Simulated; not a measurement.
**Angle-resolved view of ZrS2 on MoS2**

Wanted: the spectral function of ZrS2 on MoS2 in each sheet's zone.

Main program and level: unnamed code; DFT, PBE, plane-wave PAW, default files, scalar-relativistic, in the first sound run; inputs show where later runs differ.

### Step 1. Set-up

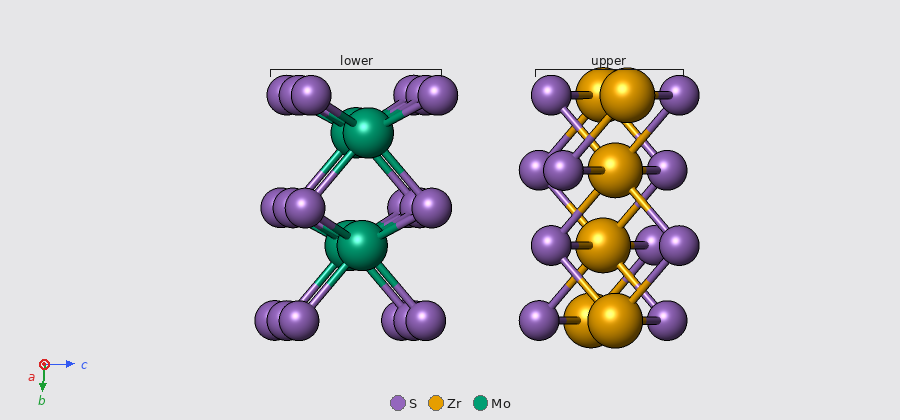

The cell as given, from the side, with the c axis across the page (sulfur purple, zirconium orange, molybdenum teal). Bonds to atoms that aren't drawn are left out. Some periodic images of atoms are drawn too.

The cell holds 21 atoms: 14 S, 3 Zr and 4 Mo. Cell: a = 6.304 Å, b = 6.304 Å, c = 23.147 Å, α = 90.0°, β = 90.0°, γ = 120.0°. It derives from ZrS2 and MoS2. How the cell was made: stack; lower: MoS2; upper: ZrS2; cells lower: 4; cells upper: 3; strain percent: 0.26. Regions: upper, 9 atoms (6 S and 3 Zr); lower, 12 atoms (8 S and 4 Mo). Vacuum lies along c.

### Step 2. Relaxation

Levels and vacuum steps follow bond lengths, so the atoms are relaxed first. A dipole correction cancels the field between unlike faces. A dispersion term is on, which sets the spacing of the sheets.

The input, input.yaml:

```yaml
crystal:
  lattice:
    - [6.3036713852, 0.0, 0.0]
    - [-3.1518356926, 5.4591395567, 0.0]
    - [0.0, 0.0, 23.1467899919]
  atoms:
    - { symbol: S, position: [0.333333333, 0.333333334, 0.697582256] }
    - { symbol: S, position: [0.666666667, 0.0, 0.697582256] }
    - { symbol: S, position: [1.0, 0.666666667, 0.697582256] }
    - { symbol: Zr, position: [0.0, 0.0, 0.634600738] }
    - { symbol: Zr, position: [0.333333333, 0.666666667, 0.634600738] }
    - { symbol: Zr, position: [0.666666667, 0.333333333, 0.634600738] }
    - { symbol: S, position: [0.333333333, 1.0, 0.571619219] }
    - { symbol: S, position: [0.666666667, 0.666666666, 0.571619219] }
    - { symbol: S, position: [1.0, 0.333333333, 0.571619219] }
    - { symbol: S, position: [0.0, 0.0, 0.435531234] }
    - { symbol: S, position: [0.0, 0.5, 0.435531234] }
    - { symbol: S, position: [0.5, 0.0, 0.435531234] }
    - { symbol: S, position: [0.5, 0.5, 0.435531234] }
    - { symbol: Mo, position: [0.333333334, 0.166666666, 0.368841641] }
    - { symbol: Mo, position: [0.333333334, 0.666666666, 0.368841641] }
    - { symbol: Mo, position: [0.833333334, 0.166666666, 0.368841641] }
    - { symbol: Mo, position: [0.833333334, 0.666666666, 0.368841641] }
    - { symbol: S, position: [0.0, 0.0, 0.302417744] }
    - { symbol: S, position: [0.0, 0.5, 0.302417744] }
    - { symbol: S, position: [0.5, 0.0, 0.302417744] }
    - { symbol: S, position: [0.5, 0.5, 0.302417744] }
kpoints:
  mp_grid: { grid: [6, 6, 1] }
scf:
  occupations: { method: fermi_dirac, width: 0.02 }
  n_extra_bands: 16
hamiltonian:
  xc: pbe
  pseudopotentials: { kind: paw }
  dispersion: d3bj
output:
  forces: true
  write_potential: true
  volumetric_format: []
efield:
  axis: 3
  dipole_correction: true
relax:
  f_tol: 0.03
  max_steps: 45
```

Launch:

```console
$ dft run input.yaml --threads 4 --pin off --max-ram 14336MiB --backend cpu --events-out ev --progress --plain --runs-dir out
```

Numbers of over 12 decimals in the logs are rounded to 6 here.

The program printed:

```text
scf.n_extra_bands = 16 over 88 filled bands (N_el = 176.0): the run solves 104 bands
Engine: dft, aarch64-unknown-linux-gnu
Pseudopotentials: kind: paw
Pseudopotential: S, paw, valence charge 6, recommended cutoff 420 eV (normal), S.paw
Pseudopotential: Zr, paw, valence charge 12, recommended cutoff 420 eV (normal), Zr.paw
Pseudopotential: Mo, paw, valence charge 14, recommended cutoff 420 eV (normal), Mo.paw
Functional definition: PBE
  parameter kappa = 0.804
  parameter beta = 0.066725
  exchange = pbe_x(kappa = kappa, mu = beta*pi^2/3)
  correlation = pbe_c(beta = beta)
Crystal: 21 atoms, lattice volume = 796.542 Å³
Basis set: ecut = 420 eV, 15569 PW (Γ), exchange–correlation on 90×90×320 points (8 copies of the dense FFT grid, shifted against one another)
Bands: 104, of which v1, the nominal top of the filled ones, is band 88 counted from 1 (87 counted from 0)
Symmetry: 3 space group operations
Space group: P3 (ITA 143), of the structure as read, at distance tolerance 9.3e-5 Å
k-points: 8 of 36 (time reversal used)
Non-local potential: S, projectors of the file, l = 0: 2, l = 1: 2, l = 2: 2
Non-local potential: Zr, projectors of the file, l = 0: 3, l = 1: 2, l = 2: 2, l = 3: 2
Non-local potential: Mo, projectors of the file, l = 0: 3, l = 1: 2, l = 2: 2, l = 3: 1
PAW form: soft (Blöchl's): semilocal exchange-correlation on the pseudo side does not see the compensation charge
PAW one-centre angular grid: S, 110 points (default); XC on 64 Gauss nodes
PAW one-centre angular grid: Zr, 590 points (default); XC on 64 Gauss nodes
PAW one-centre angular grid: Mo, 590 points (default); XC on 64 Gauss nodes
Initial density: superposition of atomic densities (neutral atoms: chi_scale 0, normalization atom), corrected by the library's trained network
Initial wavefunctions: pseudopotential atomic-orbital guess
Functional: x = pbe(κ = 0.804, μ = 0.219515), c = pbe(β = 0.066725)
SCF iter   1: F=—  HF=-45035.942909 eV  |F-HF|=—  |Δ(HF+E_count)|=         —  Δρ=3.25e-3  dr2=2.74e-1  ethr=1.77e-3  p=-0.109 e·Å  D=-2.47e-2 V/Å  ΔV_dip=0.57 eV  dr2_dipole=7.30e-2  V_vac-E_F(+/−)=5.76/5.19 eV  ⟨swp⟩=8.0  Hψ=3472  notcnv=0  defer=5
efield: sawtooth ramp at fractional position 0.9500 (placed from the atoms, in the widest stretch of the axis that holds none; the zero of the levels goes with the place), width 0.1000; the density the first Hamiltonian is built on has a dipole p = -0.109 e·Å; the dipole correction subtracts the counter field D = -2.47e-2 V/Å, which shifts the + side's vacuum level by +0.57 eV against the − side's; the planar-averaged density in the ramp window peaks in size at 5.9e-5 e/Å³
preconditioner: auto → Resta (q_TF=auto, 2.121 Å⁻¹)  ε∞=4.9  [insulator: Δε(μ)=1.075 eV  Ē_g=7.338 eV  σ=0.020 eV  W_gap=1.00  n_scr=122 (ndim 8)  ℏωp=14.4 eV  f_vac=0.466  D(μ)=0.00/eV (n_scr^D=0)  ε∞_Penn≈4.9  vacuum switching on, ρ_ref=3.9e-3 e/Å³]
SCF iter   2: F=—  HF=-45035.930037 eV  |F-HF|=—  |Δ(HF+E_count)|=   1.29e-2  Δρ=2.15e-3  dr2=6.84e-2  ethr=1.55e-4  p=-0.036 e·Å  D=-8.24e-3 V/Å  ΔV_dip=0.19 eV  dr2_dipole=4.05e-4  V_vac-E_F(+/−)=5.66/5.47 eV  ⟨swp⟩=2.8  Hψ=1389  notcnv=0  defer=67
SCF iter   3: F=—  HF=-45035.927233 eV  |F-HF|=—  |Δ(HF+E_count)|=   2.80e-3  Δρ=1.08e-3  dr2=2.31e-2  ethr=3.89e-5  p=-0.047 e·Å  D=-1.07e-2 V/Å  ΔV_dip=0.25 eV  dr2_dipole=4.63e-3  V_vac-E_F(+/−)=5.67/5.43 eV  ⟨swp⟩=2.4  Hψ=1190  notcnv=0  defer=70
SCF iter   4: F=—  HF=-45035.926102 eV  |F-HF|=—  |Δ(HF+E_count)|=   1.13e-3  Δρ=4.49e-4  dr2=5.03e-3  ethr=1.31e-5  p=-0.030 e·Å  D=-6.91e-3 V/Å  ΔV_dip=0.16 eV  dr2_dipole=8.45e-4  V_vac-E_F(+/−)=5.63/5.47 eV  ⟨swp⟩=2.4  Hψ=1188  notcnv=0  defer=70
SCF iter   5: F=—  HF=-45035.924604 eV  |F-HF|=—  |Δ(HF+E_count)|=   1.50e-3  Δρ=2.28e-4  dr2=1.44e-3  ethr=2.86e-6  p=-0.019 e·Å  D=-4.32e-3 V/Å  ΔV_dip=0.10 eV  dr2_dipole=4.79e-8  V_vac-E_F(+/−)=5.62/5.52 eV  ⟨swp⟩=2.0  Hψ=1306  notcnv=0  defer=70
SCF iter   6: F=—  HF=-45035.924352 eV  |F-HF|=—  |Δ(HF+E_count)|=   2.52e-4  Δρ=9.42e-5  dr2=1.38e-4  ethr=8.21e-7  p=-0.018 e·Å  D=-3.99e-3 V/Å  ΔV_dip=0.09 eV  dr2_dipole=4.18e-6  V_vac-E_F(+/−)=5.61/5.52 eV  ⟨swp⟩=2.0  Hψ=1148  notcnv=0  defer=70
SCF iter   7: F=—  HF=-45035.924357 eV  |F-HF|=—  |Δ(HF+E_count)|=   4.46e-6  Δρ=6.75e-5  dr2=7.16e-5  ethr=7.83e-8  p=-0.017 e·Å  D=-3.85e-3 V/Å  ΔV_dip=0.09 eV  dr2_dipole=5.02e-7  V_vac-E_F(+/−)=5.61/5.52 eV  ⟨swp⟩=2.6  Hψ=1140  notcnv=0  defer=70
SCF iter   8: F=-45035.924360 eV  HF=-45035.924357 eV  |F-HF|=2.51e-6  |Δ(HF+E_count)|=   1.92e-7  Δρ=2.19e-5  dr2=3.81e-6  ethr=1.28e-8  p=-0.017 e·Å  D=-3.79e-3 V/Å  ΔV_dip=0.09 eV  dr2_dipole=1.24e-7  V_vac-E_F(+/−)=5.61/5.52 eV  ⟨swp⟩=10.6  Hψ=7637  notcnv=0
SCF 1 converged in 8 iterations: F = -45035.924360 eV  dr2 = 3.81e-6
  greatest PAW one-centre occupation: 0.998 electrons in one spin orbital (limit 2), on the Mo atom at site 14 (counted from 0), in its partial waves of l = 0
relax step   1: F+E_penalty+E_count = -45035.92435953 eV  Δ(F+E_penalty+E_count) = +0.000e0 eV  max|allowed force component| = 5.907e-1 eV/Å  Δτ_max = 0.0000 Å  (8 SCF iters, dr2 threshold 2.25e-5 eV, accepted)
Initial density: handed on by an earlier stage of this run
Initial wavefunctions: those handed on with the density
iter 1 solved again at ethr=1.91e-5 eV; its pass at ethr=3.10e-3 eV (dr2=3.35e-2 eV) is discarded
SCF iter   1: F=—  HF=-45035.979499 eV  |F-HF|=—  |Δ(HF+E_count)|=         —  Δρ=1.76e-3  dr2=3.41e-2  ethr=1.91e-5  p=-0.017 e·Å  D=-3.79e-3 V/Å  ΔV_dip=0.09 eV  dr2_dipole=3.04e-4  V_vac-E_F(+/−)=5.64/5.56 eV  ⟨swp⟩=2.4  Hψ=2430  notcnv=0  defer=82
efield: sawtooth ramp at fractional position 0.9500 (handed on by an earlier solve), width 0.1000; the density the first Hamiltonian is built on has a dipole p = -0.017 e·Å; the dipole correction subtracts the counter field D = -3.79e-3 V/Å, which shifts the + side's vacuum level by +0.09 eV against the − side's; the planar-averaged density in the ramp window peaks in size at 3.0e-6 e/Å³
preconditioner: auto → Resta (q_TF=auto, 2.121 Å⁻¹)  ε∞=4.9  [insulator: Δε(μ)=0.622 eV  Ē_g=7.297 eV  σ=0.020 eV  W_gap=1.00  n_scr=122 (ndim 8)  ℏωp=14.4 eV  f_vac=0.464  D(μ)=0.00/eV (n_scr^D=0)  ε∞_Penn≈4.9  vacuum switching on, ρ_ref=3.9e-3 e/Å³]
SCF iter   2: F=—  HF=-45035.975030 eV  |F-HF|=—  |Δ(HF+E_count)|=   4.47e-3  Δρ=9.55e-4  dr2=1.10e-2  ethr=1.91e-5  p=-0.023 e·Å  D=-5.13e-3 V/Å  ΔV_dip=0.12 eV  dr2_dipole=1.15e-4  V_vac-E_F(+/−)=5.68/5.57 eV  ⟨swp⟩=2.4  Hψ=1158  notcnv=0  defer=82
[...]
efield: sawtooth ramp at fractional position 0.9500 (handed on by an earlier solve), width 0.1000; the density the first Hamiltonian is built on has a dipole p = -0.019 e·Å; the dipole correction subtracts the counter field D = -4.32e-3 V/Å, which shifts the + side's vacuum level by +0.10 eV against the − side's; the planar-averaged density in the ramp window peaks in size at 3.3e-6 e/Å³
preconditioner: auto → Resta (q_TF=auto, 2.121 Å⁻¹)  ε∞=4.9  [insulator: Δε(μ)=0.623 eV  Ē_g=7.306 eV  σ=0.020 eV  W_gap=1.00  n_scr=122 (ndim 8)  ℏωp=14.4 eV  f_vac=0.464  D(μ)=0.00/eV (n_scr^D=0)  ε∞_Penn≈4.9  vacuum switching on, ρ_ref=3.9e-3 e/Å³]
SCF iter   2: F=—  HF=-45035.982610 eV  |F-HF|=—  |Δ(HF+E_count)|=   1.05e-3  Δρ=5.19e-4  dr2=1.76e-3  ethr=4.39e-6  p=-0.017 e·Å  D=-3.92e-3 V/Å  ΔV_dip=0.09 eV  dr2_dipole=5.57e-6  V_vac-E_F(+/−)=5.64/5.55 eV  ⟨swp⟩=2.0  Hψ=1238  notcnv=0  defer=82
SCF iter   3: F=—  HF=-45035.982444 eV  |F-HF|=—  |Δ(HF+E_count)|=   1.66e-4  Δρ=2.76e-4  dr2=5.80e-4  ethr=1.00e-6  p=-0.018 e·Å  D=-4.15e-3 V/Å  ΔV_dip=0.10 eV  dr2_dipole=3.81e-6  V_vac-E_F(+/−)=5.65/5.55 eV  ⟨swp⟩=2.0  Hψ=1104  notcnv=0  defer=82
SCF iter   4: F=—  HF=-45035.982436 eV  |F-HF|=—  |Δ(HF+E_count)|=   7.63e-6  Δρ=5.15e-5  dr2=9.40e-5  ethr=3.30e-7  p=-0.020 e·Å  D=-4.58e-3 V/Å  ΔV_dip=0.11 eV  dr2_dipole=2.51e-5  V_vac-E_F(+/−)=5.65/5.55 eV  ⟨swp⟩=2.0  Hψ=1129  notcnv=0  defer=82
SCF iter   5: F=—  HF=-45035.981999 eV  |F-HF|=—  |Δ(HF+E_count)|=   4.37e-4  Δρ=2.54e-5  dr2=1.26e-5  ethr=5.34e-8  p=-0.019 e·Å  D=-4.28e-3 V/Å  ΔV_dip=0.10 eV  dr2_dipole=2.91e-6  V_vac-E_F(+/−)=5.65/5.55 eV  ⟨swp⟩=2.6  Hψ=1200  notcnv=0  defer=82
SCF iter   6: F=—  HF=-45035.981999 eV  |F-HF|=—  |Δ(HF+E_count)|=   3.91e-7  Δρ=2.05e-5  dr2=8.57e-6  ethr=7.19e-9  p=-0.019 e·Å  D=-4.35e-3 V/Å  ΔV_dip=0.10 eV  dr2_dipole=1.19e-7  V_vac-E_F(+/−)=5.65/5.55 eV  ⟨swp⟩=2.9  Hψ=1296  notcnv=0  defer=82
SCF iter   7: F=—  HF=-45035.981998 eV  |F-HF|=—  |Δ(HF+E_count)|=   7.47e-7  Δρ=4.87e-6  dr2=2.96e-7  ethr=4.87e-9  p=-0.019 e·Å  D=-4.37e-3 V/Å  ΔV_dip=0.10 eV  dr2_dipole=2.59e-8  V_vac-E_F(+/−)=5.65/5.55 eV  ⟨swp⟩=2.0  Hψ=1110  notcnv=0  defer=82
SCF iter   8: F=-45035.981998 eV  HF=-45035.981999 eV  |F-HF|=2.73e-8  |Δ(HF+E_count)|=   6.30e-8  Δρ=1.63e-6  dr2=6.62e-8  ethr=5.68e-11  p=-0.019 e·Å  D=-4.36e-3 V/Å  ΔV_dip=0.10 eV  dr2_dipole=1.00e-10  V_vac-E_F(+/−)=5.65/5.55 eV  ⟨swp⟩=10.5  Hψ=6430  notcnv=0
SCF 5 converged in 8 iterations: F = -45035.981998 eV  dr2 = 6.62e-8
relax step   5: F+E_penalty+E_count = -45035.98199848 eV  Δ(F+E_penalty+E_count) = -1.099e-3 eV  max|allowed force component| = 3.752e-3 eV/Å  Δτ_max = 0.0233 Å  (8 SCF iters, accepted)
NSCF: frozen V_eff on 8 k-points
the band table was solved once a step of the walk had ended and its energy, with any forces and stress, was formed, with the checks that follow a solve (4499 applications of the Hamiltonian). They found nothing against the state; the energy, forces and stress were not computed again (output.eigenvalues in the input reference)
SCF converged after 8 iterations
Free energy (F): -45035.981998 eV
Harris-Foulkes:  -45035.981999 eV  (|F-HF|=2.73e-8)
Internal energy: -45035.981998 eV  (E = F + TS)
E sigma→0 (E₀):  -45035.981998 eV
Entropy (-TS):   -0.000000 eV (-0.000 meV/atom)
Fermi energy:    2.169009 eV
Dipole field:    D = -0.004371 V/Å  (p = -0.019241 e·Å, saw-weighted, corrected)
Work function:   Φ+ = 5.6548 eV   Φ− = 5.5537 eV
Levels:          The Fermi level and band energies are counted from a zero that moves with the ramp; work functions are not
--- Per-component energies (eV) ---
  E_band       = -2394.931418
  E_kinetic    = 4267.902184
  E_local      = -96229.534575  (includes V_loc(G=0)·N_el)
  E_nonlocal   = 1200.720691
  E_hartree    = 45985.021860
  E_xc         = -2585.882822
  E_vxc        = -2722.493664  (∫ρ·V_xc dr)
  E_paw        = -30067.845112  (= ΣΔE_a)
  E_vpaw       = -881.236392  (= ΣTr[D̂ρ^β])
  E_aug_tail   = 0.000236  (compensation charges beyond the density's cutoff)
  E_efield     = 0.000042  (sawtooth field / dipole correction)
  E_vefield    = -0.398865  (∫n·V_field dr)
  E_ewald      = 32400.661910
  E_disp       = -7.026414  (pairwise vdW)
  E_smearing   = -0.000000  (= −TS)
  E_closure    = 0.000000  (closes the sum)
  Σ components = -45035.981998   (vs F -45035.981998, Δ=0.00e0)
--- Forces (eV/Å), atoms counted from 1 ---
  atom   1  S     -0.00017065    -0.00033555    -0.00049346
  atom   2  S      0.00037592     0.00001999    -0.00049346
  atom   3  S     -0.00020527     0.00031556    -0.00049346
  atom   4  Zr     0.00000000     0.00000000    -0.00173688
  atom   5  Zr    -0.00000000     0.00000000    -0.00374938
  atom   6  Zr     0.00000000    -0.00000000    -0.00316125
  atom   7  S     -0.00198000    -0.00013321     0.00020184
  atom   8  S      0.00087463     0.00178134     0.00020184
  atom   9  S      0.00110536    -0.00164812     0.00020184
  atom  10  S      0.00000000    -0.00000000     0.00077992
  atom  11  S      0.00024482     0.00019631     0.00000799
  atom  12  S      0.00004760    -0.00031017     0.00000799
  atom  13  S     -0.00029242     0.00011387     0.00000799
  atom  14  Mo    -0.00074732     0.00040270    -0.00046994
  atom  15  Mo    -0.00000000    -0.00000000    -0.00016133
  atom  16  Mo     0.00002491    -0.00084855    -0.00046994
  atom  17  Mo     0.00072241     0.00044585    -0.00046994
  atom  18  S      0.00000000    -0.00000000     0.00357061
  atom  19  S      0.00032438     0.00080914     0.00225664
  atom  20  S      0.00053855    -0.00068549     0.00225664
  atom  21  S     -0.00086293    -0.00012365     0.00225664
  max |Σ_I F_I| component: 5.09e-5 eV/Å
--- Band table (eV; the first three rows and the last of 8) ---
  k-point 0: bands = [... 84 lower, 1.1700, 1.4062, 1.4062, 1.8652, 3.0968, 3.0968, 3.8632, 3.8726, ... 12 higher]
  k-point 1: bands = [... 84 lower, 1.1159, 1.3191, 1.3251, 1.8131, 3.2605, 3.3269, 3.5266, 3.7517, ... 12 higher]
  k-point 2: bands = [... 84 lower, 1.0786, 1.3231, 1.3267, 1.5594, 2.8848, 3.4621, 3.5419, 3.6004, ... 12 higher]
  k-point 7: bands = [... 84 lower, 1.0078, 1.0207, 1.0210, 1.8022, 2.6714, 2.6755, 2.6790, 3.5829, ... 12 higher]
--- Relaxed structure (5 steps of the walk, 5 accepted, 0 SCFs on fresh bases) ---
  F+E_penalty+E_count = -45035.98199848 eV   max|allowed force component| = 3.752e-3 eV/Å
  atoms:
    - { symbol: S, position: [0.334549, 0.334879, 0.698266] }
    - { symbol: S, position: [0.665121, -0.000329861, 0.698266] }
    - { symbol: S, position: [1.000330, 0.665451, 0.698266] }
    - { symbol: Zr, position: [3.097922589083045e-17, -7.046168334062291e-17, 0.636052] }
    - { symbol: Zr, position: [0.333333, 0.666667, 0.634330] }
    - { symbol: Zr, position: [0.666667, 0.333333, 0.634804] }
    - { symbol: S, position: [0.331799, 1.000359, 0.572070] }
    - { symbol: S, position: [0.668560, 0.668201, 0.572070] }
    - { symbol: S, position: [0.999641, 0.331440, 0.572070] }
    - { symbol: S, position: [3.09792258908302e-17, -7.046168334062304e-17, 0.436467] }
    - { symbol: S, position: [-9.341809085489094e-5, 0.501504, 0.436126] }
    - { symbol: S, position: [0.501598, 9.34180908549136e-5, 0.436126] }
    - { symbol: S, position: [0.498496, 0.498402, 0.436126] }
    - { symbol: Mo, position: [0.333170, 0.165796, 0.368576] }
    - { symbol: Mo, position: [0.333333, 0.666667, 0.368550] }
    - { symbol: Mo, position: [0.834204, 0.167375, 0.368576] }
    - { symbol: Mo, position: [0.832625, 0.666830, 0.368576] }
    - { symbol: S, position: [3.09792258908302e-17, -7.046168334062304e-17, 0.300823] }
    - { symbol: S, position: [-5.0454695601664934e-5, 0.500637, 0.300810] }
    - { symbol: S, position: [0.500687, 5.0454695601656755e-5, 0.300810] }
    - { symbol: S, position: [0.499363, 0.499313, 0.300810] }
```

Wall time 2.5 min (4 threads of Arm Neoverse N1, shared host); peak memory 2.1 GiB.

Step by step:

| step | energy less that of the first step (eV) | largest force component (eV/Å) |
| --- | --- | --- |
| 1 | 0.0000 | 0.5907 |
| 2 | -0.0484 | 0.2129 |
| 3 | -0.0565 | 0.0331 |
| 4 | -0.0565 | 0.0323 |
| 5 | -0.0576 | 0.0038 |

The run keeps the 3 symmetry operations that it works with, so distortions that break them were not tested.

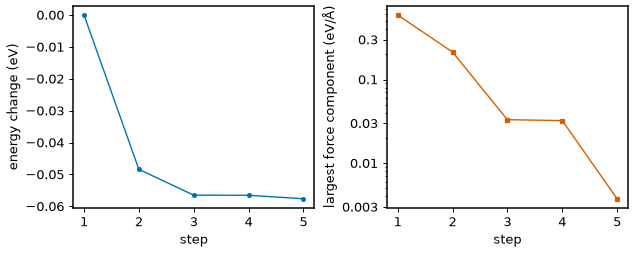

Energy and largest force along the relaxation.

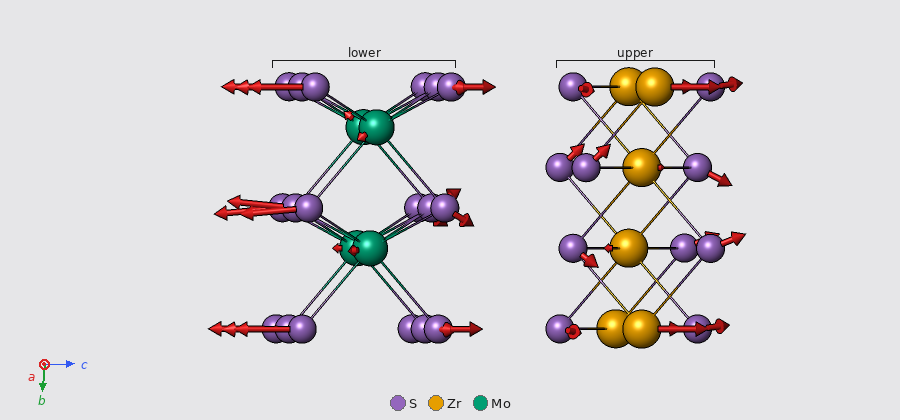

Displacements in the relaxation, exaggerated; the longest in the cell stands for 0.04 Å. Bonds to atoms that aren't drawn are left out. Some periodic images of atoms are drawn too.

The atoms that moved most (Å):

| atom | dx | dy | dz | length |
| --- | --- | --- | --- | --- |
| S20 | 0.004 | 0.000 | -0.037 | 0.037 |
| S21 | -0.002 | -0.004 | -0.037 | 0.037 |
| S19 | -0.002 | 0.003 | -0.037 | 0.037 |
| S18 | 0.000 | 0.000 | -0.037 | 0.037 |
| Zr4 | 0.000 | 0.000 | 0.034 | 0.034 |
| S10 | 0.000 | 0.000 | 0.022 | 0.022 |
| S3 | 0.006 | -0.007 | 0.016 | 0.018 |
| S2 | -0.009 | -0.002 | 0.016 | 0.018 |

The relaxed structure:

```cif
data_structure
_symmetry_space_group_name_H-M 'P 1'
_symmetry_Int_Tables_number 1
_cell_length_a 6.3037
_cell_length_b 6.3037
_cell_length_c 23.1468
_cell_angle_alpha 90.000
_cell_angle_beta 90.000
_cell_angle_gamma 120.000
_cell_volume 796.54
loop_
_atom_site_label
_atom_site_type_symbol
_atom_site_fract_x
_atom_site_fract_y
_atom_site_fract_z
_atom_site_occupancy
S1 S 0.33455 0.33488 0.69827 1
S2 S 0.66512 0.99967 0.69827 1
S3 S 0.00033 0.66545 0.69827 1
Zr4 Zr 0.00000 0.00000 0.63605 1
Zr5 Zr 0.33333 0.66667 0.63433 1
Zr6 Zr 0.66667 0.33333 0.63480 1
S7 S 0.33180 0.00036 0.57207 1
S8 S 0.66856 0.66820 0.57207 1
S9 S 0.99964 0.33144 0.57207 1
S10 S 0.00000 0.00000 0.43647 1
S11 S 0.99991 0.50150 0.43613 1
S12 S 0.50160 0.00009 0.43613 1
S13 S 0.49850 0.49840 0.43613 1
Mo14 Mo 0.33317 0.16580 0.36858 1
Mo15 Mo 0.33333 0.66667 0.36855 1
Mo16 Mo 0.83420 0.16737 0.36858 1
Mo17 Mo 0.83263 0.66683 0.36858 1
S18 S 0.00000 0.00000 0.30082 1
S19 S 0.99995 0.50064 0.30081 1
S20 S 0.50069 0.00005 0.30081 1
S21 S 0.49936 0.49931 0.30081 1
```

This step gave:

```yaml
free_energy: -45035.9820 eV
fermi_energy: 2.169 eV
symmetry_operations: 3
gap_on_the_k_mesh: 0.6211 eV
ionisation_potential_upper_face: 5.958 eV
upper_vacuum_level_less_the_lowest_empty_level_kohn_sham_affinity: 5.337 eV
ionisation_potential_lower_face: 5.857 eV
```

The relaxation ends 2.7 meV an atom lower, with a largest force component of 0.0038 eV/Å.

[end of part 1 of 4]

[Logs are printed without paths, hosts, clocks, repeated set-up lines and the standing remarks that a program may print on its own settings, such as how far it seeks lower states.]

[Hosts, paths, dates, database ids (printed as entryN), source tags and the programs' standing remarks are cut or masked in the printed files.]

[Maps of the electrostatic potential energy from the program leave out the sawtooth potential of an applied field or a dipole correction, so their vacuum need not be flat; work functions include it.]
